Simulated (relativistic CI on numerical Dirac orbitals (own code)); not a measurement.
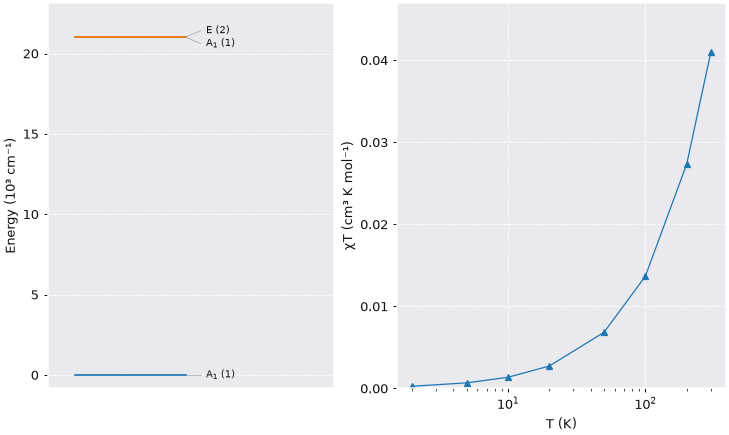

Co³⁺ (3d⁶) in a field of D4h symmetry with 10Dq = 31,750, Ds = −1,430, Dt = −620 cm⁻¹. Labels give the double-group representation and, in brackets, the degeneracy; the lowest 3 of 160 levels are drawn. Level of the calculation: relativistic CI on Dirac orbitals, KLI exchange-only orbitals, Breit term, model QED, valence Slater integrals scaled by 0.75 (in-house radial CI code). One open-shell configuration in a parametric field without covalency; powder susceptibility by Van Vleck's formula.

Q: Describe the ground state and the magnetism.

A: The free ion's lowest level is ⁵D₄. The ground level is A₁, a singlet, with total spin S = 0.01 (from expectation values). The next level lies at 21,000 cm⁻¹ (A₁). The field lowers the ground state by 50,900 cm⁻¹ against the free ion. χT is close to 0 cm³ K mol⁻¹ at 2 K, 0.00684 at 50 K and 0.0410 at 300 K, an effective moment of 0.57 μB at room temperature.
